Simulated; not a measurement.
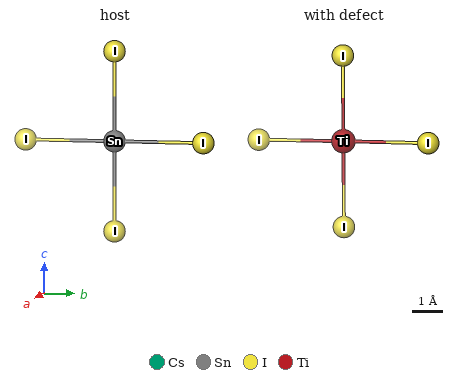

Left: perfect CsSnI3. Right: the same region with one point defect, after relaxing the atoms in a supercell of 40 sites. The picture is a ball-and-stick view of the atoms within 5.4 Å of one point, in a slice 3.4 Å thick across the line of sight, seen slightly off an axis.

All numbers below come from DFT, PBEsol, PAW, plane waves. Set-up: plane-wave cutoff 420 eV; k-point mesh 1 × 1 × 1; mesh shifted by (0.25, 0.25, 0.25); collinear spin. Fermi-Dirac smearing of 0.01 eV. The axes drawn are those of the host's conventional cell.

> What kind of defect was made?

A tin atom is replaced by titanium.

The charge state of the cell is 0.

> What does the relaxation do around it?

In the host the Sn atom has 6 I at 3.08 Å; the Ti atom ends with 6 I at 2.92 to 2.94 Å. Of the host's atoms, an iodine atom moves furthest from its site, by 0.16 Å. The cell's net moment is 2.00 μB.

Timing: the PBEsol relaxation behind this (40 atoms in its input) took 8 s on one NVIDIA GB200 GPU, with 8 threads of Arm Neoverse V2. The machine was shared, so the time is rough. The program was a development build.
